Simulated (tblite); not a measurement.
# Geometry relaxation of C$_{5}$H$_{6}$F$_{2}$

The run: geometry relaxation of C$_{5}$H$_{6}$F$_{2}$. Method and program: GFN2-xTB geometry optimisation, gas phase (tblite 0.8.0).

It belongs to a series of runs on one base structure; here: H replaced by CH3.

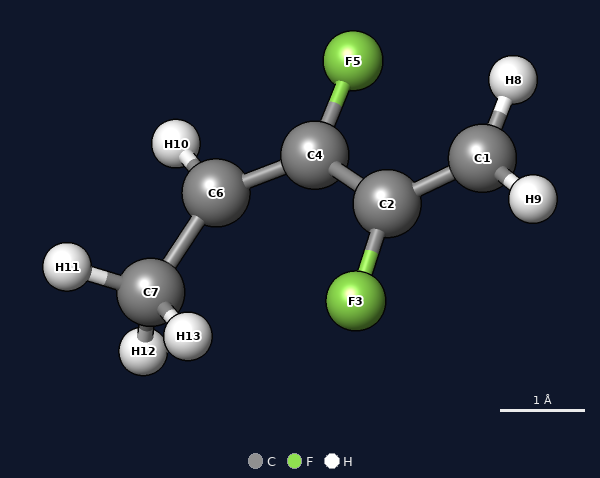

Fig. 1: The structure as given in the input (ball-and-stick view, seen at a tilt; atoms are numbered from 1 in the order of the input).

## Input file
```
{"job": {"kind": "relax", "xc": "GFN2-xTB", "basis": "xTB"}, "charge": 0, "multiplicity": 1}
C     -2.235300     1.036100    -0.435700
C     -1.106100     0.349000    -0.414800
F     -0.871000    -0.533200    -1.406700
C     -0.109800     0.476900     0.630300
F     -0.426200     1.313200     1.658700
C      1.073000    -0.148700     0.732700
C      1.722700    -1.112900    -0.204700
H     -2.492000     1.761500     0.341300
H     -2.942000     0.888800    -1.245500
H      1.666400     0.084800     1.622600
H      2.715500    -0.754100    -0.473800
H      1.835700    -2.088300     0.295600
H      1.164900    -1.272500    -1.117800
```

The first line tells a small driver script what to run in tblite; the rest is the geometry in Å.

Launch command:
```bash
OMP_NUM_THREADS=1 python <driver script> task.json out
```

## Log
```
step      E/eV     max force
  0    -630.63994    1.263
  1    -630.67357    0.765
  2    -630.68572    0.350
  3    -630.69147    0.201
  4    -630.69511    0.100
  5    -630.69573    0.083
  6    -630.69683    0.071
  7    -630.69724    0.074
  8    -630.69765    0.062
  9    -630.69798    0.060
 10    -630.69821    0.042
 11    -630.69840    0.039
 12    -630.69858    0.037
 13    -630.69881    0.043
 14    -630.69905    0.046
 15    -630.69925    0.039
 16    -630.69940    0.037
 17    -630.69952    0.034
 18    -630.69965    0.026
 19    -630.69974    0.019
 20    -630.69978    0.018
 21    -630.69981    0.017
 22    -630.69984    0.016
 23    -630.69987    0.010
 24    -630.69988    0.008
```

## Trajectory as extended XYZ (Å, eV, eV/Å), 8 of the 25 frames kept, from step=0 to step=24
```
13
Properties=species:S:1:pos:R:3:forces:R:3 step=0 energy=-630.63994
C    -2.2353    1.0361   -0.4357   -0.8580   0.5690   0.0230
C    -1.1061    0.3490   -0.4148   -0.2190   0.3290   0.3350
F    -0.8710   -0.5332   -1.4067    0.1690  -0.0200   0.0740
C    -0.1098    0.4769    0.6303    1.0480  -0.7000   0.0800
F    -0.4262    1.3132    1.6587   -0.2800  -0.0480  -0.3870
C     1.0730   -0.1487    0.7327    0.1760   0.1120   0.1690
C     1.7227   -1.1129   -0.2047   -0.1280  -0.1860   0.1960
H    -2.4920    1.7615    0.3413    0.2250  -0.4610  -0.4590
H    -2.9420    0.8888   -1.2455    0.1450   0.0880   0.2620
H     1.6664    0.0848    1.6226   -0.2370  -0.0600  -0.2790
H     2.7155   -0.7541   -0.4738    0.0120  -0.0080   0.1120
H     1.8357   -2.0883    0.2956    0.0270   0.3550  -0.1070
H     1.1649   -1.2725   -1.1178   -0.0810   0.0330  -0.0190
13
Properties=species:S:1:pos:R:3:forces:R:3 step=3 energy=-630.69147
C    -2.2510    1.0456   -0.4370    0.0400  -0.0170   0.0090
C    -1.1162    0.3617   -0.4023    0.0800  -0.0660   0.0240
F    -0.8665   -0.5272   -1.3968    0.0020   0.1160   0.1330
C    -0.0893    0.4576    0.6294   -0.0290  -0.0880  -0.0710
F    -0.4369    1.3081    1.6381   -0.0580  -0.0630  -0.1820
C     1.0897   -0.1536    0.7343   -0.0610   0.0250  -0.0330
C     1.7208   -1.1157   -0.2023    0.0730  -0.0300  -0.0810
H    -2.4870    1.7515    0.3310   -0.0510   0.0900   0.0670
H    -2.9428    0.8926   -1.2402   -0.1260   0.0330  -0.0600
H     1.6620    0.0837    1.6180    0.0920   0.0070   0.0900
H     2.7141   -0.7557   -0.4676    0.0500  -0.0200   0.0390
H     1.8377   -2.0778    0.2941    0.0470  -0.0260   0.0400
H     1.1610   -1.2702   -1.1163   -0.0590   0.0380   0.0270
13
Properties=species:S:1:pos:R:3:forces:R:3 step=7 energy=-630.69724
C    -2.2540    1.0487   -0.4349    0.0330  -0.0240   0.0050
C    -1.1191    0.3600   -0.4009   -0.0400   0.0090  -0.0200
F    -0.8640   -0.5231   -1.3928   -0.0440   0.0000  -0.0380
C    -0.0897    0.4476    0.6241    0.0320  -0.0140  -0.0010
F    -0.4470    1.3044    1.6195   -0.0170   0.0140   0.0130
C     1.0942   -0.1549    0.7346   -0.0190  -0.0040  -0.0140
C     1.7274   -1.1182   -0.2039    0.0220   0.0020   0.0170
H    -2.4925    1.7585    0.3339    0.0000  -0.0100  -0.0130
H    -2.9521    0.8995   -1.2388   -0.0100   0.0350   0.0310
H     1.6689    0.0829    1.6213   -0.0060   0.0040  -0.0170
H     2.7237   -0.7591   -0.4642   -0.0220  -0.0330   0.0040
H     1.8450   -2.0801    0.2973    0.0200   0.0170  -0.0210
H     1.1548   -1.2655   -1.1129    0.0510   0.0050   0.0540
13
Properties=species:S:1:pos:R:3:forces:R:3 step=10 energy=-630.69821
C    -2.2543    1.0490   -0.4330   -0.0010  -0.0040  -0.0070
C    -1.1214    0.3578   -0.4037    0.0170   0.0010   0.0070
F    -0.8691   -0.5235   -1.3989   -0.0380   0.0190   0.0000
C    -0.0902    0.4454    0.6220   -0.0070  -0.0010  -0.0120
F    -0.4513    1.3047    1.6161    0.0140  -0.0270  -0.0190
C     1.0944   -0.1556    0.7346   -0.0060   0.0090   0.0030
C     1.7315   -1.1186   -0.2006   -0.0070   0.0010   0.0090
H    -2.4944    1.7599    0.3339    0.0270  -0.0120   0.0150
H    -2.9558    0.9063   -1.2340   -0.0170   0.0100  -0.0060
H     1.6702    0.0832    1.6197   -0.0130   0.0220   0.0100
H     2.7271   -0.7635   -0.4635    0.0130   0.0110   0.0090
H     1.8504   -2.0810    0.2967    0.0090  -0.0110   0.0170
H     1.1585   -1.2639   -1.1070    0.0080  -0.0170  -0.0260
13
Properties=species:S:1:pos:R:3:forces:R:3 step=14 energy=-630.69905
C    -2.2556    1.0498   -0.4321   -0.0100   0.0220   0.0120
C    -1.1235    0.3569   -0.4071   -0.0330  -0.0010  -0.0250
F    -0.8819   -0.5211   -1.4063    0.0340  -0.0280  -0.0140
C    -0.0909    0.4421    0.6167    0.0020  -0.0100  -0.0090
F    -0.4525    1.3001    1.6104   -0.0040   0.0130   0.0150
C     1.0947   -0.1556    0.7343    0.0060  -0.0150  -0.0200
C     1.7353   -1.1200   -0.1972    0.0160  -0.0120  -0.0190
H    -2.4884    1.7580    0.3387    0.0080   0.0110   0.0290
H    -2.9627    0.9151   -1.2302    0.0100  -0.0040   0.0050
H     1.6670    0.0898    1.6205   -0.0180   0.0050  -0.0080
H     2.7319   -0.7647   -0.4594   -0.0080   0.0120   0.0160
H     1.8570   -2.0828    0.3006   -0.0110   0.0180   0.0090
H     1.1654   -1.2672   -1.1067    0.0080  -0.0120   0.0090
13
Properties=species:S:1:pos:R:3:forces:R:3 step=17 energy=-630.69952
C    -2.2573    1.0525   -0.4305    0.0160  -0.0080   0.0030
C    -1.1270    0.3559   -0.4113    0.0160  -0.0060   0.0110
F    -0.8857   -0.5223   -1.4116    0.0160   0.0080   0.0170
C    -0.0921    0.4395    0.6124   -0.0130   0.0020  -0.0040
F    -0.4529    1.2978    1.6080   -0.0010  -0.0090  -0.0190
C     1.0944   -0.1566    0.7317   -0.0240   0.0060  -0.0140
C     1.7386   -1.1218   -0.1969   -0.0060   0.0130   0.0110
H    -2.4833    1.7581    0.3456    0.0010  -0.0020  -0.0010
H    -2.9659    0.9198   -1.2276   -0.0020   0.0120   0.0150
H     1.6624    0.0943    1.6198   -0.0130  -0.0140  -0.0280
H     2.7346   -0.7632   -0.4552    0.0030   0.0020   0.0010
H     1.8596   -2.0824    0.3047   -0.0030   0.0070   0.0030
H     1.1701   -1.2713   -1.1069    0.0100  -0.0100   0.0060
13
Properties=species:S:1:pos:R:3:forces:R:3 step=21 energy=-630.69981
C    -2.2567    1.0534   -0.4290   -0.0060  -0.0030  -0.0020
C    -1.1281    0.3547   -0.4131   -0.0040   0.0020  -0.0030
F    -0.8853   -0.5224   -1.4131    0.0050  -0.0010  -0.0030
C    -0.0946    0.4381    0.6093    0.0020   0.0040   0.0070
F    -0.4541    1.2960    1.6046   -0.0100   0.0110   0.0080
C     1.0918   -0.1568    0.7281    0.0050  -0.0010   0.0010
C     1.7403   -1.1217   -0.1960    0.0000  -0.0060  -0.0070
H    -2.4796    1.7574    0.3496    0.0030  -0.0040  -0.0020
H    -2.9684    0.9249   -1.2235   -0.0080   0.0070   0.0000
H     1.6581    0.0952    1.6158    0.0080  -0.0030   0.0050
H     2.7366   -0.7620   -0.4521   -0.0030  -0.0010   0.0000
H     1.8610   -2.0808    0.3083    0.0040   0.0020   0.0070
H     1.1746   -1.2756   -1.1067    0.0030  -0.0070  -0.0100
13
Properties=species:S:1:pos:R:3:forces:R:3 step=24 energy=-630.69988
C    -2.2572    1.0529   -0.4290   -0.0030   0.0020  -0.0010
C    -1.1283    0.3546   -0.4135   -0.0030   0.0020  -0.0030
F    -0.8844   -0.5221   -1.4135    0.0040  -0.0010  -0.0030
C    -0.0951    0.4386    0.6095    0.0030   0.0000  -0.0010
F    -0.4557    1.2967    1.6046    0.0010  -0.0010   0.0010
C     1.0914   -0.1566    0.7274    0.0010  -0.0010   0.0010
C     1.7404   -1.1223   -0.1965   -0.0010   0.0020   0.0020
H    -2.4783    1.7566    0.3500   -0.0010   0.0030   0.0070
H    -2.9704    0.9273   -1.2224   -0.0040  -0.0020  -0.0050
H     1.6582    0.0946    1.6152    0.0040  -0.0030   0.0000
H     2.7368   -0.7618   -0.4514   -0.0060  -0.0020  -0.0010
H     1.8619   -2.0803    0.3101    0.0000   0.0050  -0.0020
H     1.1763   -1.2779   -1.1082    0.0050  -0.0040   0.0050
```

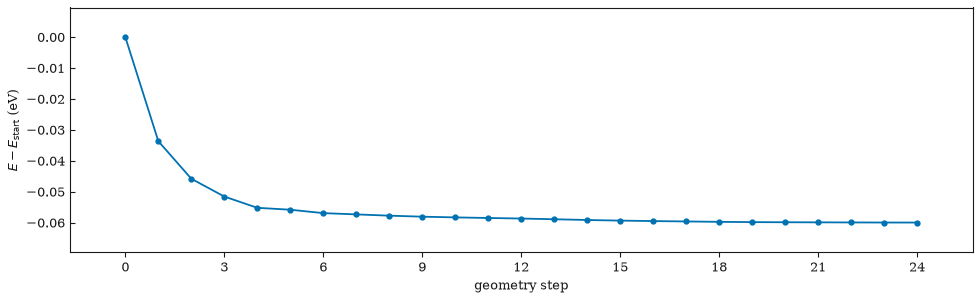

Fig. 2: Progress of the relaxation, step by step (steps are counted from 0).

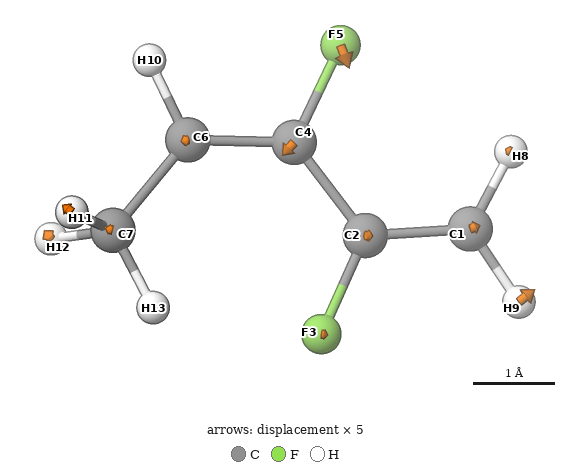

Fig. 3: The starting structure with the displacements as orange arrows, magnified 5 times (ball-and-stick view, seen at a tilt). The two geometries are laid on each other by the best rigid fit. F5 moves most after the best rigid fit: 0.064 Å. Largest moves by element: F 0.064 Å, H 0.053 Å, C 0.046 Å. Among the contacts that change: C1–H8 1.094 → 1.073 Å, C6–H10 1.095 → 1.083 Å, C7–H12 1.102 → 1.090 Å, C1–H9 1.085 → 1.074 Å. Among the angles that change: C2–C4–F5 116.0° → 111.2°, C2–C4–C6 128.3° → 131.9°, F3–C2–C4 117.9° → 115.4°. After 24 geometry steps the energy has fallen by 0.060 eV. Largest force component: 1 eV/Å at the start, 0.007 eV/Å at the end. (Atoms are counted from 1 in the order of the input.)

## Summary

| quantity | value |
| --- | --- |
| outcome | converged |
| total energy | −630.6999 eV |
| hardware | 1 CPU thread, shared host |
| peak memory | 0.17 GiB |

Time and hardware: the GFN2-xTB geometry optimisation behind this (13 atoms in its input) took 0.11 s on one thread of Arm Neoverse V1. The machine was shared with other jobs, which can slow a run.
